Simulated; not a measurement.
## Atomic calculation for Er (charge +0.5)

- system: Er with charge +0.5 in the configuration [Xe] 4f12.5 6s1 (open shells shared over both j by 2j + 1).
- method: Dirac Kohn-Sham, BLYP, spin-unpolarised, spherical densities, finite nucleus (the in-house radial solver)

**Input file**
```
Z 68
configuration [Xe] 4f12.5 6s1
relativity Dirac
functional b88,lyp
spin unpolarised
j_filling average
nucleus finite rms 5.2516 fm
c 137.035999084
```

Energies in input and log are in hartree, lengths in bohr (the nuclear radius in fm).

**The program's output**
```
1s1/2   1   2.0000       -2105.74319646
2s1/2   1   2.0000        -353.55842140
2p1/2   1   2.0000        -336.81801285
2p3/2   1   4.0000        -303.11193047
3s1/2   1   2.0000         -79.18693361
3p1/2   1   2.0000         -71.82918447
3p3/2   1   4.0000         -64.75037027
3d3/2   1   4.0000         -52.14461682
3d5/2   1   6.0000         -50.59722245
4s1/2   1   2.0000         -15.59358306
4p1/2   1   2.0000         -12.65250758
4p3/2   1   4.0000         -11.05948305
4d3/2   1   4.0000          -6.21579930
4d5/2   1   6.0000          -5.92662227
4f5/2   1   5.3571          -0.12984478
4f7/2   1   7.1429          -0.09131937
5s1/2   1   2.0000          -1.91958516
5p1/2   1   2.0000          -1.13619563
5p3/2   1   4.0000          -0.94501567
6s1/2   1   1.0000          -0.21121787
Etot -13099.123734716259
Ekin 14455.342182928764
Encl -32408.177765468456
Eh 5133.940158710278
Exc -280.22831088684393
err 1.0634764951380028e-08
it 20
```

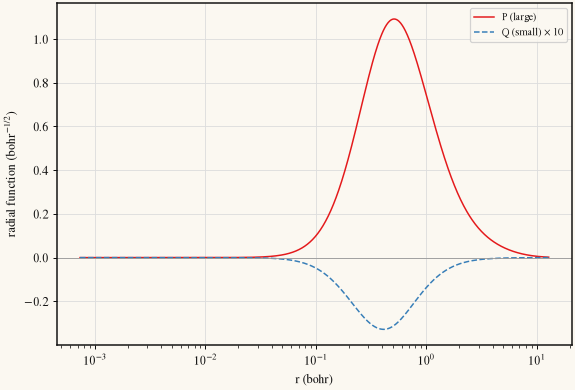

**Figure 1.** The large and small radial components of one occupied spinor. It is 4f7/2. The spinor has κ = −4: the large component has l = 3 and 0 radial nodes, the small one has l = 4. The small component carries 0.060 % of the norm; ⟨r⟩ = 0.896 bohr and the eigenvalue is −2.48 eV. The nodes of P give n − l − 1 and its extent picks the shell; Q has as many nodes as P for κ < 0 and one more for κ > 0.

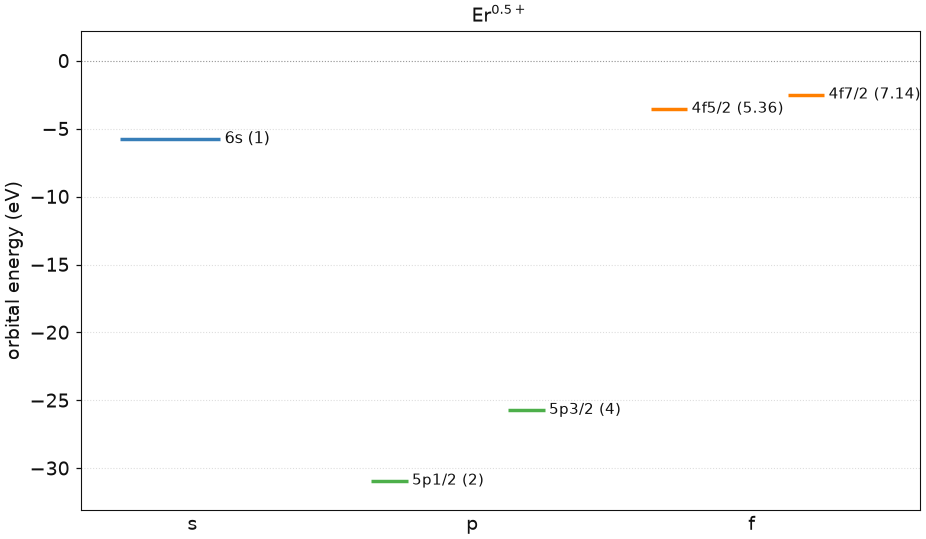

**Figure 2.** The outer levels are drawn (occupations in brackets, the lower j at the left of each column). The highest occupied level is 4f7/2 at −2.48 eV. From the top down the occupied levels run 4f7/2 (−2.48 eV), 4f5/2 (−3.53 eV), 6s (−5.75 eV), 5p3/2 (−25.7 eV), 5p1/2 (−30.9 eV). Spin-orbit splittings: 4f 1.05 eV, 5p 5.20 eV.

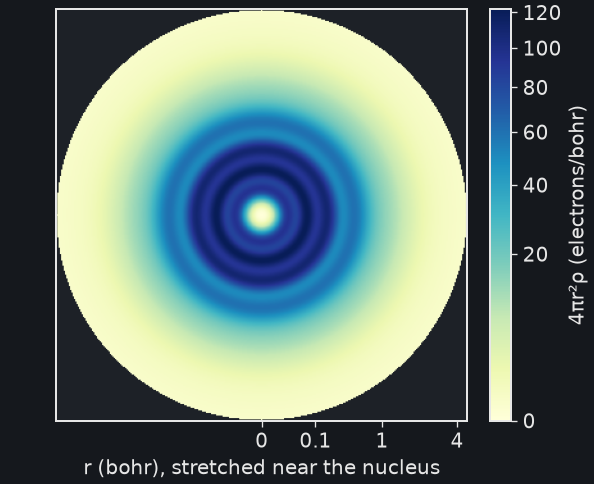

**Figure 3.** The radial density 4πr²ρ as a disc about the nucleus, with the radius drawn as r to the power 0.35. There are 4 maxima, at r = 0.0141, 0.0629, 0.175 and 0.476 bohr, parted by minima at 0.0272, 0.114 and 0.338 bohr, inside which lie 2.0, 11.1 and 29.6 electrons. The configuration has 6 principal shells, so not every shell has a maximum of its own.

**Results in brief**

| quantity | value |
| --- | --- |
| outcome | converged |
| total energy | −13099.1237 hartree |
| kinetic energy | 14455.3422 hartree |
| electron–nucleus energy | −32408.1778 hartree |
| Hartree energy | 5133.9402 hartree |
| exchange–correlation energy | −280.228311 hartree |
| radius at density 0.001 e/bohr³ | 4.54 bohr |
| SCF iterations | 20 |
| hardware | 1 CPU thread, shared host |

The run behind this took 0.17 s (wall time) on one thread (processor not recorded).
